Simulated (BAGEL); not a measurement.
# A workflow on BNH3OF (SMILES NB(O)F)

We compute a single-point energy (HF/6-31G*), then a single-point energy (NEVPT2(2,2)/6-31G*), then a single-point energy (CASPT2(2,2)/6-31G*) of BNH3OF. 

The calculation is run with BAGEL 1.2.2.

1 further run of the same task is left out (set aside as unsound or not needed).

### 1 The system as given

BNH3OF has 7 atoms, charge 0, and is taken as a singlet. SMILES: `NB(O)F`. The N1–B2 distance was set to 2.250 Å, away from the relaxed value. At this shape a bond of the SMILES string is far longer than usual.

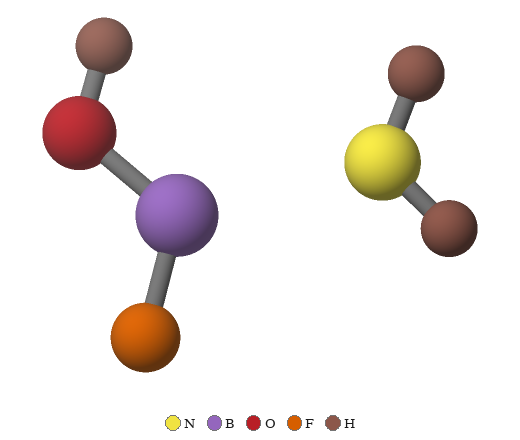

The structure, seen from a chosen angle (nitrogen yellow, boron purple, oxygen red, fluorine orange, hydrogen brown).

### 2 The energy at HF/6-31G(d) (density fitting with svp-jkfit, spherical functions) (run 1)

Contents of input.json:

```json
{ "bagel" : [

{
  "title" : "molecule",
  "basis" : "6-31gs.json",
  "df_basis" : "svp-jkfit",
  "angstrom" : true,
  "geometry" : [
    { "atom" : "N", "xyz" : [   -0.874455,    1.508850,    0.121918 ] },
    { "atom" : "B", "xyz" : [    0.039300,   -0.505700,   -0.288800 ] },
    { "atom" : "O", "xyz" : [    1.106300,   -1.044300,    0.367000 ] },
    { "atom" : "F", "xyz" : [   -0.494800,   -1.258200,   -1.256300 ] },
    { "atom" : "H", "xyz" : [   -1.663055,    1.837150,   -0.405682 ] },
    { "atom" : "H", "xyz" : [   -0.552755,    2.149750,    0.822518 ] },
    { "atom" : "H", "xyz" : [    1.472700,   -0.489200,    1.055700 ] }
  ]
},
{
  "title" : "hf"
},
{
  "title" : "print",
  "file" : "orbitals.molden",
  "orbitals" : true
}

]}
```

The basis set 6-31G* is read from a file made from the Basis Set Exchange's data (not shown).

Launch:

```bash
$ BAGEL_NUM_THREADS=1 BAGEL input.json > input.out
```

The program printed:

```text
* using 1 threads per process

  ===============================================================
  ===============================================================

  *** Geometry ***

  { "atom" : "N", "xyz" : [     -1.652480,      2.851313,      0.230392 ] },
  { "atom" : "B", "xyz" : [      0.074266,     -0.955635,     -0.545753 ] },
  { "atom" : "O", "xyz" : [      2.090604,     -1.973441,      0.693529 ] },
  { "atom" : "F", "xyz" : [     -0.935036,     -2.377653,     -2.374063 ] },
  { "atom" : "H", "xyz" : [     -3.142718,      3.471710,     -0.766628 ] },
  { "atom" : "H", "xyz" : [     -1.044556,      4.062439,      1.554334 ] },
  { "atom" : "H", "xyz" : [      2.783000,     -0.924454,      1.994984 ] },

  Number of auxiliary basis functions:      360

  Since a DF basis is specified, we compute 2- and 3-index integrals:
    o Being stored without compression. Storage requirement is 0.011 GB

  Number of basis functions:       62
  Number of electrons      :       32

    * METHOD: MOLECULE                             0.11

  *** RHF ***

  === Nuclear Repulsion ===
   101.0846737343

      * DIIS with orbital gradients will be used.

  === RHF iteration (6-31gs.json) ===
      0       -254.83272584          0.03410166           0.02
      1       -255.02597585          0.02267027           0.02
      2       -255.15952196          0.00192280           0.02
      3       -255.16106343          0.00078491           0.02
      4       -255.16130809          0.00024738           0.02
      5       -255.16135309          0.00010034           0.02
      6       -255.16136399          0.00003715           0.02
      7       -255.16136558          0.00000972           0.02
      8       -255.16136562          0.00000477           0.02
      9       -255.16136563          0.00000115           0.02
     10       -255.16136563          0.00000062           0.02
     11       -255.16136563          0.00000014           0.02
     12       -255.16136563          0.00000005           0.02
     13       -255.16136563          0.00000002           0.02
     14       -255.16136563          0.00000001           0.02
    * SCF iteration converged.

    * Permanent dipole moment:
           (   -0.548655,    -0.167216,    -0.615598) a.u.

    * METHOD: HF                                   0.45

    * METHOD: PRINT                                0.01

  ===============================================================
```

Wall time 0.71 s (1 thread of Arm Neoverse V1, shared host); peak memory 0.15 GiB.

### 3 The energy at NEVPT2(2,2)/6-31G(d) (density fitting with svp-jkfit, spherical functions) (run 2)

Changes to input.json since step 2:

```diff
@@ -17,10 +17,5 @@
 },
-{
-  "title" : "hf"
-},
-{
-  "title" : "print",
-  "file" : "orbitals.molden",
-  "orbitals" : true
-}
+{ "title" : "hf" },
+{ "title" : "nevpt2", "nstate" : 1, "nact" : 2, "nclosed" : 15, "active" : [15, 17], "maxiter" : 200, "natocc" : true, "ncore" : 4 },
+{ "title" : "print", "file" : "orbitals.molden", "orbitals" : true }
```

The basis set 6-31G* is read from a file made from the Basis Set Exchange's data (not shown).

Launch:

```bash
$ BAGEL_NUM_THREADS=1 BAGEL input.json > input.out
```

The program printed:

```text
* using 1 threads per process

  ===============================================================
  ===============================================================

  *** Geometry ***

  { "atom" : "N", "xyz" : [     -1.652480,      2.851313,      0.230392 ] },
  { "atom" : "B", "xyz" : [      0.074266,     -0.955635,     -0.545753 ] },
  { "atom" : "O", "xyz" : [      2.090604,     -1.973441,      0.693529 ] },
  { "atom" : "F", "xyz" : [     -0.935036,     -2.377653,     -2.374063 ] },
  { "atom" : "H", "xyz" : [     -3.142718,      3.471710,     -0.766628 ] },
  { "atom" : "H", "xyz" : [     -1.044556,      4.062439,      1.554334 ] },
  { "atom" : "H", "xyz" : [      2.783000,     -0.924454,      1.994984 ] },

  Number of auxiliary basis functions:      360

  Since a DF basis is specified, we compute 2- and 3-index integrals:
    o Being stored without compression. Storage requirement is 0.011 GB

  Number of basis functions:       62
  Number of electrons      :       32

    * METHOD: MOLECULE                             0.11

  *** RHF ***

  === Nuclear Repulsion ===
   101.0846737343

      * DIIS with orbital gradients will be used.

  === RHF iteration (6-31gs.json) ===
      0       -254.83272584          0.03410166           0.02
      1       -255.02597585          0.02267027           0.02
      2       -255.15952196          0.00192280           0.02
      3       -255.16106343          0.00078491           0.02
      4       -255.16130809          0.00024738           0.02
      5       -255.16135309          0.00010034           0.02
      6       -255.16136399          0.00003715           0.02
      7       -255.16136558          0.00000972           0.02
      8       -255.16136562          0.00000477           0.02
      9       -255.16136563          0.00000115           0.02
     10       -255.16136563          0.00000062           0.02
     11       -255.16136563          0.00000014           0.02
     12       -255.16136563          0.00000005           0.02
     13       -255.16136563          0.00000002           0.02
     14       -255.16136563          0.00000001           0.02
    * SCF iteration converged.

    * Permanent dipole moment:
           (   -0.548655,    -0.167216,    -0.615598) a.u.

    * METHOD: HF                                   0.42

    * freezing 4 orbitals
  ---------------------------
      CASSCF calculation
  ---------------------------

    ==== Active orbitals : =====
         Orbital 15
         Orbital 17
    ============================

    * nstate   :      1
    * nclosed  :     15
    * nact     :      2
    * nvirt    :     45
  === CASSCF iteration (6-31gs.json) ===

    * Using the second-order algorithm

      0  0      -255.17465794     2.94e-03      0.01

      1  0      -255.19160664     1.66e-03      0.12

      2  0      -255.19600089     9.46e-04      0.13

      3  0      -255.19633461     5.13e-04      0.14

      4  0      -255.19637403     2.21e-04      0.14

      5  0      -255.19638002     8.93e-05      0.14

      6  0      -255.19638095     3.54e-05      0.14

      7  0      -255.19638110     1.40e-05      0.14

      8  0      -255.19638112     5.50e-06      0.14

      9  0      -255.19638112     2.17e-06      0.14

     10  0      -255.19638112     8.52e-07      0.14

     11  0      -255.19638112     3.35e-07      0.11

     12  0      -255.19638112     1.32e-07      0.11

     13  0      -255.19638112     5.18e-08      0.11

     14  0      -255.19638112     2.04e-08      0.10

     15  0      -255.19638112     8.02e-09      0.09

    * Second-order optimization converged. *

     guess   0:   closed 1.                   open ..

  === FCI iteration ===

      0  0      -255.15864863     8.54e-02      0.00
      1  0      -255.19525402     1.22e-02      0.00
      2  0 *    -255.19638112     1.57e-16      0.00

     * ci vector, state   0, <S^2> = 0.0000
       2.     0.9762393855
       .2    -0.2166948597

  === DF-NEVPT2 calculation ===

    * 3-index integral transformation done
    * assembly done

      NEVPT2 correlation energy:   -0.5591160333      0.09

          (+0)     -0.4711101676
          (+0)'    -0.0281044364
          (+1)     -0.0185266157
          (+1)'    -0.0000000000
          (+2)     -0.0005189588
          (-1)     -0.0372862612
          (-1)'     0.0000000000
          (-2)     -0.0035695936

      NEVPT2 total energy:       -255.7554971575

    * METHOD: NEVPT2                               2.09

    * METHOD: PRINT                                0.01

  ===============================================================
```

It took 2.8 s on 1 thread of Arm Neoverse V1, shared host; peak memory 0.15 GiB.

### 4 The energy at CASPT2(2,2)/6-31G(d) (density fitting with svp-jkfit, spherical functions) (run 3)

Contents of input.json:

```json
{ "bagel": [

{
  "title": "molecule",
  "basis": "6-31gs.json",
  "df_basis": "svp-jkfit",
  "angstrom": true,
  "geometry": [
    { "atom": "N", "xyz": [   -0.874455,    1.508850,    0.121918 ] },
    { "atom": "B", "xyz": [    0.039300,   -0.505700,   -0.288800 ] },
    { "atom": "O", "xyz": [    1.106300,   -1.044300,    0.367000 ] },
    { "atom": "F", "xyz": [   -0.494800,   -1.258200,   -1.256300 ] },
    { "atom": "H", "xyz": [   -1.663055,    1.837150,   -0.405682 ] },
    { "atom": "H", "xyz": [   -0.552755,    2.149750,    0.822518 ] },
    { "atom": "H", "xyz": [    1.472700,   -0.489200,    1.055700 ] }
  ]
},
{ "title": "hf" },
{ "title": "casscf", "nstate": 1, "nact": 2, "nclosed": 15, "active": [15, 17], "maxiter": 200, "natocc": true },
{ "title": "print", "file": "orbitals.molden", "orbitals": true },
{ "title": "smith", "method": "caspt2", "ms": true, "xms": true, "sssr": true, "shift": 0.2, "shift_imag": true, "ncore": 4 }

]}
```

The basis set 6-31G* is read from a file made from the Basis Set Exchange's data (not shown).

Launch:

```bash
$ BAGEL_NUM_THREADS=1 BAGEL input.json > input.out
```

The program printed:

```text
* using 1 threads per process

  ===============================================================
  ===============================================================

  *** Geometry ***

  { "atom" : "N", "xyz" : [     -1.652480,      2.851313,      0.230392 ] },
  { "atom" : "B", "xyz" : [      0.074266,     -0.955635,     -0.545753 ] },
  { "atom" : "O", "xyz" : [      2.090604,     -1.973441,      0.693529 ] },
  { "atom" : "F", "xyz" : [     -0.935036,     -2.377653,     -2.374063 ] },
  { "atom" : "H", "xyz" : [     -3.142718,      3.471710,     -0.766628 ] },
  { "atom" : "H", "xyz" : [     -1.044556,      4.062439,      1.554334 ] },
  { "atom" : "H", "xyz" : [      2.783000,     -0.924454,      1.994984 ] },

  Number of auxiliary basis functions:      360

  Since a DF basis is specified, we compute 2- and 3-index integrals:
    o Being stored without compression. Storage requirement is 0.011 GB

  Number of basis functions:       62
  Number of electrons      :       32

    * METHOD: MOLECULE                             0.11

  *** RHF ***

  === Nuclear Repulsion ===
   101.0846737343

      * DIIS with orbital gradients will be used.

  === RHF iteration (6-31gs.json) ===
      0       -254.83272584          0.03410166           0.02
      1       -255.02597585          0.02267027           0.02
      2       -255.15952196          0.00192280           0.02
      3       -255.16106343          0.00078491           0.02
      4       -255.16130809          0.00024738           0.02
      5       -255.16135309          0.00010034           0.02
      6       -255.16136399          0.00003715           0.02
      7       -255.16136558          0.00000972           0.02
      8       -255.16136562          0.00000477           0.02
      9       -255.16136563          0.00000115           0.02
     10       -255.16136563          0.00000062           0.02
     11       -255.16136563          0.00000014           0.02
     12       -255.16136563          0.00000005           0.02
     13       -255.16136563          0.00000002           0.02
     14       -255.16136563          0.00000001           0.02
    * SCF iteration converged.

    * Permanent dipole moment:
           (   -0.548655,    -0.167216,    -0.615598) a.u.

    * METHOD: HF                                   0.45

  ---------------------------
      CASSCF calculation
  ---------------------------

    ==== Active orbitals : =====
         Orbital 15
         Orbital 17
    ============================

    * nstate   :      1
    * nclosed  :     15
    * nact     :      2
    * nvirt    :     45
  === CASSCF iteration (6-31gs.json) ===

    * Using the second-order algorithm

      0  0      -255.17465794     2.94e-03      0.01

      1  0      -255.19160664     1.66e-03      0.12

      2  0      -255.19600089     9.46e-04      0.13

      3  0      -255.19633461     5.13e-04      0.14

      4  0      -255.19637403     2.21e-04      0.14

      5  0      -255.19638002     8.93e-05      0.13

      6  0      -255.19638095     3.54e-05      0.14

      7  0      -255.19638110     1.40e-05      0.14

      8  0      -255.19638112     5.50e-06      0.14

      9  0      -255.19638112     2.17e-06      0.14

     10  0      -255.19638112     8.52e-07      0.15

     11  0      -255.19638112     3.35e-07      0.12

     12  0      -255.19638112     1.32e-07      0.12

     13  0      -255.19638112     5.18e-08      0.11

     14  0      -255.19638112     2.04e-08      0.10

     15  0      -255.19638112     8.02e-09      0.09

    * Second-order optimization converged. *

     guess   0:   closed 1.                   open ..

  === FCI iteration ===

      0  0      -255.15864863     8.54e-02      0.00
      1  0      -255.19525402     1.22e-02      0.00
      2  0 *    -255.19638112     1.57e-16      0.00

     * ci vector, state   0, <S^2> = 0.0000
       2.     0.9762393855
       .2    -0.2166948597

    * METHOD: CASSCF                               1.99

    * METHOD: PRINT                                0.01

  === SMITH program ===

    * freezing 4 orbitals

    * Approximate memory requirement for SMITH calulation per MPI process:
      o Storage requirement for T-amplitude, lambda, and residual is 0.01 GB
      o Storage requirement for MO integrals is 0.00 GB
    * Calculating and saving rdm4f

    * Zeroth order energy : state  0       -0.8430319266

    * CASPT2 iteration is performed using orthogonal basis

      -------------------------------------------  CASPT2 iteration  ---------------------------------------------------
       #      aibj      arbs      arbi      airj      risj      airs      arst      rist         Etot      error   time
      ------------------------------------------------------------------------------------------------------------------

       0  -0.47114  -0.00429  -0.03785  -0.01997  -0.00076  -0.02526  -0.00000  -0.00000   -0.5592737  0.0017999   0.05
       1  -0.47128  -0.00432  -0.03801  -0.02018  -0.00080  -0.02570  -0.00000  -0.00000   -0.5602941  0.0002513   0.05
       2  -0.47129  -0.00433  -0.03800  -0.02019  -0.00080  -0.02571  -0.00000  -0.00000   -0.5603199  0.0000435   0.05
       3  -0.47129  -0.00433  -0.03800  -0.02018  -0.00081  -0.02571  -0.00000  -0.00000   -0.5603205  0.0000076   0.05
       4  -0.47129  -0.00433  -0.03800  -0.02018  -0.00081  -0.02571   0.00000  -0.00000   -0.5603205  0.0000014   0.05
       5  -0.47129  -0.00433  -0.03800  -0.02018  -0.00081  -0.02571  -0.00000  -0.00000   -0.5603205  0.0000002   0.05

      ------------------------------------------------------------------------------------------------------------------

    * CASPT2 energy : state  0     -255.7587257303
        w/o shift correction       -255.7567016698
        reference weight              0.8650502493

    * METHOD: SMITH                                0.41

  ===============================================================
```

Run time: 3.3 s. Hardware: 1 thread of Arm Neoverse V1, shared host; peak memory 0.15 GiB.

### 5 Results

| quantity | value |
| --- | --- |
| run 1, HF/6-31G*: total energy | -255.16137 Eh |
| run 1, HF/6-31G*: dipole moment | 2.14 D |
| run 1, HF/6-31G*: HOMO energy | -9.45 eV |
| run 1, HF/6-31G*: LUMO energy | 3.19 eV |
| run 1, HF/6-31G*: HOMO–LUMO gap | 12.64 eV |
| run 2, NEVPT2(2,2)/6-31G*: total energy | -255.75550 Eh |
| run 3, CASPT2(2,2)/6-31G*: total energy | -255.75873 Eh |
